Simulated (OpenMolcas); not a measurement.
## AlH4 (charge −1): single-point calculation (part 1 of 2)

AlH4, charge −1, computed with ACPF/STO-3G, RHF (OpenMolcas 26.06).

A bond length was changed on purpose from its optimised value. The run did not end well.

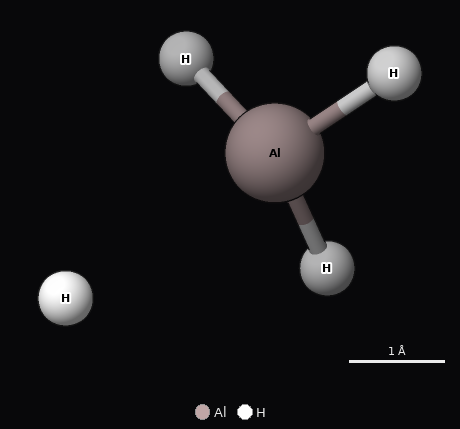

**Figure 1.** The structure (ball-and-stick view, seen at a tilt). Sticks mark near contacts. Bond lengths as drawn: Al–H 1.63 Å.

## Input
```
&GATEWAY
 BasLib=$CurrDir
 Coord=geom.xyz
 Basis=STO-3G
 Group=NoSym

&SEWARD

&SCF
 Charge=-1
 Thresholds=1e-10 1e-07 1e-07 1e-05
 PrOrbitals=1 1

&MOTRA
 Frozen=5

&GUGA
 Electrons=8
 Spin=1
 Inactive=4
 Active=0
 CIAll=1

&CPF
 ACPF
```

## File geom.xyz
```
5

Al    -2.298664    -0.022200     0.829287
H     -2.284354    -0.040440     2.456367
H      1.530040     0.013000    -0.552880
H     -3.071124     1.313000     0.309157
H     -3.064754    -1.347840     0.275247
```

Run on 1 thread of Arm Neoverse V1, 24 GiB of memory available, shared host.

Run as:
```bash
export MOLCAS_MEM=1860
pymolcas mol.input > mol.log
```

## Output
```
--- Start Module: gateway ---

                                              &GATEWAY

                       available to each process: 1.9 GB of memory, 1 thread

 Basis Set     1 Label: AL.STO-3G
 Basis set is read from library:.
 basistype.tbl is not found

 Basis Set     2 Label: H.STO-3G
 Basis set is read from library:.
 basistype.tbl is not found

++    Symmetry information:
      ---------------------

                    Character Table for C1

                             E
                    a        1  x, y, xy, Rz, z, xz, Ry, yz, Rx, I
--

++    Basis set information:
      ----------------------

      Basis set label: AL.STO-3G.........

      Electronic valence basis set:
      ------------------
      Associated Effective Charge  13.000000 au
      Associated Actual Charge     13.000000 au
      Nuclear Model: Point charge

      Shell  nPrim  nBasis  Cartesian Spherical Contaminant
         s       9       3        X
         p       6       2        X

      Basis set label: H.STO-3G.........

      Electronic valence basis set:
      ------------------
      Associated Effective Charge   1.000000 au
      Associated Actual Charge      1.000000 au
      Nuclear Model: Point charge

      Shell  nPrim  nBasis  Cartesian Spherical Contaminant
         s       3       1        X
--

++    Molecular structure info:
      -------------------------

                    ************************************************
                    **** Cartesian Coordinates / bohr, angstrom ****
                    ************************************************

     Center  Label                x              y              z                     x              y              z
        1      AL1             -4.343845      -0.041952       1.567125             -2.298664      -0.022200       0.829287
        2      H2              -4.316803      -0.076421       4.641861             -2.284354      -0.040440       2.456367
        3      H3               2.891357       0.024566      -1.044792              1.530040       0.013000      -0.552880
        4      H4              -5.803583       2.481210       0.584222             -3.071124       1.313000       0.309157
        5      H5              -5.791546      -2.547048       0.520141             -3.064754      -1.347840       0.275247

                    ***************************************
                    *    InterNuclear Distances / bohr    *
                    ***************************************

               1 AL1           2 H2            3 H3            4 H4            5 H5
    1 AL1      0.000000
    2 H2       3.075048        0.000000
    3 H3       7.692508        9.181818        0.000000
    4 H4       3.076245        5.021596        9.181000        0.000000
    5 H5       3.076934        5.026673        9.189941        5.028682        0.000000

                    *******************************************
                    *    InterNuclear Distances / angstrom    *
                    *******************************************

               1 AL1           2 H2            3 H3            4 H4            5 H5
    1 AL1      0.000000
    2 H2       1.627245        0.000000
    3 H3       4.070700        4.858809        0.000000
    4 H4       1.627879        2.657314        4.858376        0.000000
    5 H5       1.628243        2.660001        4.863107        2.661064        0.000000
--

            Nuclear Potential Energy             15.29203402 au

--- Stop Module: gateway /rc=_RC_ALL_IS_WELL_ ---

--- Start Module: seward ---

                                              &SEWARD

                       available to each process: 1.9 GB of memory, 1 thread

               SEWARD will generate:
                  Multipole Moment integrals up to order  2
                  Kinetic Energy integrals
                  Nuclear Attraction integrals (point charge)
                  One-Electron Hamiltonian integrals
                  Velocity integrals
                  Orbital angular momentum around ( -4.2023  -0.0403   1.5162 )
                  Velocity quadrupole around ( -4.2023  -0.0403   1.5162 )
                  Two-Electron Repulsion integrals

                   Integrals are discarded if absolute value <: 1.00E-14
                   Integral cutoff threshold is set to       <: 1.00E-16

            Nuclear Potential Energy             15.29203402 au

      Basis set specifications :
      Symmetry species         a
      Basis functions           13

--- Stop Module: seward /rc=_RC_ALL_IS_WELL_ ---

--- Start Module: scf ---

                                                &SCF

                       available to each process: 1.9 GB of memory, 1 thread

++    Input section:
      --------------

      Header of the integral files:

      Cartesian coordinates in angstrom:
      -----------------------------------------------------
      No.  Label        X            Y            Z
      -----------------------------------------------------
       1   AL1       -2.29866400  -0.02220000   0.82928700
       2   H2        -2.28435400  -0.04044000   2.45636700
       3   H3         1.53004000   0.01300000  -0.55288000
       4   H4        -3.07112400   1.31300000   0.30915700
       5   H5        -3.06475400  -1.34784000   0.27524700
      -----------------------------------------------------
      Nuclear repulsion energy =   15.29203402
--

++    Orbital specifications:
      -----------------------

      Symmetry species               1
                                     a
      Frozen orbitals                0
      Aufbau                         9
      Start temperature = 0.500
      End temperature   = 0.010
      Temperature Factor= 0.460
      Deleted orbitals               0
      Total number of orbitals      13
      Number of basis functions     13
--

      Molecular charge                          -1.000

++    Optimization specifications:
      ----------------------------

      SCF Algorithm: Conventional
      Minimized density differences are used
      Number of density matrices in core                 5
      Maximum number of NDDO SCF iterations            400
      Maximum number of HF SCF iterations              400
      Threshold for SCF energy change             1.00E-10
      Threshold for density matrix                1.00E-07
      Threshold for Fock matrix                   1.00E-07
      Threshold for linear dependence             1.00E-09
      Threshold at which DIIS is turned on        1.50E-01
      Maximum depth in the DIIS procedure                5
      Maximum depth in the BFGS Hessian update          30
      Threshold at which QNR/C2DIIS is turned on  7.50E-02
      Threshold for Norm(delta) (QNR/C2DIIS)      1.00E-05
      All orbitals punched on: SCFORB
--

      Input vectors read from INPORB
      Orbital file label: *Guess orbitals

++ Convergence information
                                   SCF        iterations: Energy and convergence statistics

Iter     Tot. SCF        One-elec.       Two-elec.     Energy      Max Dij or  Max Fij      DNorm      TNorm      AccCon     Time
         Energy          Energy          Energy        Change      Delta Norm                                                in Sec.
   1  -238.567425121  -374.913227717   121.053768578   0.00E+00    4.76E-02*   7.24E-01*    6.47E+00   4.98E+01   None         0.
   2  -239.864738143  -371.066061481   115.909289319  -1.30E+00*   7.13E-02*   4.60E-02*    2.51E+00   4.87E+01   EDIIS        0.
   3  -240.628566386  -371.727891699   115.807291295  -7.64E-01*   4.69E-02*   2.29E-02*    7.47E-01   4.87E+01   EDIIS        0.
   4  -240.826884149  -369.901753263   113.782835095  -1.98E-01*   1.00E-01*   2.71E-02*    1.12E+00   4.83E+01   EDIIS        0.
   5  -240.837350757  -370.350962557   114.221577782  -1.05E-02*   8.19E-02*   6.29E-03*    2.98E-01   4.84E+01   EDIIS        0.
   6  -240.854491865  -369.827652821   113.681126938  -1.71E-02*   2.43E-01*   1.31E-02*    1.71E-01   4.82E+01   EDIIS        0.
   7  -240.860132005  -370.375814886   114.223648863  -5.64E-03*   6.86E-02*   5.29E-03*    3.64E-02   4.84E+01   EDIIS        0.

       Fermi aufbau procedure completed!
      nOcc=    9

   8  -240.860745228  -370.447513869   114.294734622  -6.13E-04*   9.16E-03*   2.00E-03*    1.02E-02   4.84E+01   c2DIIS       0.
   9  -240.860770792  -370.443061064   114.290256253  -2.56E-05*   4.69E-04*   1.74E-04*    3.60E-03   4.84E+01   QNRc2DIIS    0.
  10  -240.860771055  -370.449149889   114.296344815  -2.63E-07*   1.78E-04*   3.54E-05*    3.74E-04   4.84E+01   QNRc2DIIS    0.
  11  -240.860771073  -370.447772693   114.294967602  -1.78E-08*   1.00E-05*   3.92E-06*    1.50E-05   4.84E+01   QNRc2DIIS    0.
  12  -240.860771073  -370.447727768   114.294922677  -1.10E-10*   1.42E-06    4.39E-07*    3.12E-04   4.84E+01   QNRc2DIIS    0.
  13  -240.860771073  -370.447729590   114.294924498  -1.99E-12    1.61E-07    5.09E-08     2.69E-03   4.84E+01   QNRc2DIIS    0.

       Convergence after  13 Iterations
--

 *****************************************************************************************************************************
 *                                             SCF/KS-DFT Program, Final results                                             *
 *                                                       Final Results                                                       *
 *****************************************************************************************************************************

::    Total SCF energy                               -240.8607710731
      One-electron energy                            -370.4477295898
      Two-electron energy                             114.2949244982
      Nuclear repulsion energy                         15.2920340185
      Kinetic energy (interpolated)                   238.8675144925
      Virial theorem                                    1.0083446114
      Total spin, S(S+1)                                0.0000000000
      Total spin, S                                     0.0000000000
      Max non-diagonal density matrix element           0.0000001837
      Max non-diagonal Fock matrix element              0.0000000160

      All orbitals with orbital energies smaller than  E(LUMO)+0.5 are printed

++    Molecular orbitals:
      -------------------

      Title: SCF orbitals

      Molecular orbitals for symmetry species 1: a

          Orbital            1         2         3         4         5         6         7         8         9        10
          Energy          -57.6182   -4.5466   -2.7741   -2.7735   -2.7735   -0.3335   -0.1635   -0.1633    0.2173    0.3861
          Occ. No.          2.0000    2.0000    2.0000    2.0000    2.0000    2.0000    2.0000    2.0000    2.0000    0.0000

          Orbital           11        12        13
          Energy            0.7333    0.7753    0.7758
          Occ. No.          0.0000    0.0000    0.0000

--

++    Molecular charges:
      ------------------

      Mulliken charges per centre and basis function type
      ---------------------------------------------------

                AL1     H2      H3      H4      H5
      1s       5.0048  1.3272  1.8159  1.3273  1.3271
      2px      2.1817  0.0000  0.0000  0.0000  0.0000
      2pz      2.4851  0.0000  0.0000  0.0000  0.0000
      2py      2.5308  0.0000  0.0000  0.0000  0.0000
      Total   12.2024  1.3272  1.8159  1.3273  1.3271

      N-E      0.7976 -0.3272 -0.8159 -0.3273 -0.3271

      Total electronic charge=   18.000000

      Total            charge=   -1.000000
--

++    Molecular properties:
      ---------------------

      Charge (e):
                      =   -1.0000
      Dipole Moment (debye):
      Origin of the operator (angstrom)=   -2.2238   -0.0213    0.8023
                   X= -1.1645E+01               Y= -1.1713E-01               Z=  4.1986E+00           Total=  1.2379E+01
      Center of Charge (angstrom)
                     X=    0.20061528               Y=    0.00304747               Z=   -0.07179485
      Quadrupole Moment (debye*angstrom):
      Origin of the operator (angstrom)=   -2.2238   -0.0213    0.8023
                  XX= -6.8613E+01              XY= -4.7486E-01              XZ=  1.8368E+01              YY= -1.7741E+01
                  YZ=  1.6597E-01              ZZ= -2.4357E+01
      In traceless form (debye*angstrom)
                  XX= -4.7564E+01              XY= -7.1229E-01              XZ=  2.7552E+01              YY=  2.8743E+01
                  YZ=  2.4896E-01              ZZ=  1.8820E+01
--

--- Stop Module: scf /rc=_RC_ALL_IS_WELL_ ---

--- Start Module: motra ---

                                               &MOTRA

                       available to each process: 1.9 GB of memory, 1 thread

      *** WARNING: Default frozen orbitals is overwritten by user input.
      *** Default values:   2

      Header of the integral files:

      Header of MO coefficients source file:
      * SCF orbitals

      Cartesian coordinates in angstrom:
      -----------------------------------------------------
      No.  Label        X            Y            Z
      -----------------------------------------------------
       1   AL1       -2.29866400  -0.02220000   0.82928700
       2   H2        -2.28435400  -0.04044000   2.45636700
       3   H3         1.53004000   0.01300000  -0.55288000
       4   H4        -3.07112400   1.31300000   0.30915700
       5   H5        -3.06475400  -1.34784000   0.27524700
      -----------------------------------------------------
      Nuclear repulsion energy =   15.29203402

      Orbital specifications:
      -----------------------

      Symmetry species:              1
      Number of basis functions:    13
      Frozen orbitals:               5
      Deleted orbitals:              0
      Number of orbitals used:       8

       SYMMETRY  BASIS FUNCTIONS       ORBITALS      INTEGRALS   CPU(SEC)  I/O(SEC)
        1 1 1 1   13  13  13  13     8   8   8   8         666       0.00      0.00

       TOTAL CPU TIME(SEC)    0.00TOTAL I/O TIME(SEC)    0.00

--- Stop Module: motra /rc=_RC_ALL_IS_WELL_ ---

--- Start Module: guga ---

                                               &GUGA

                       available to each process: 1.9 GB of memory, 1 thread
```

Run time: the OpenMolcas run behind this (5 atoms in its input) lasted 1.8 s of wall time on one thread of Arm Neoverse V1. The machine was shared with other jobs, which can slow a run.
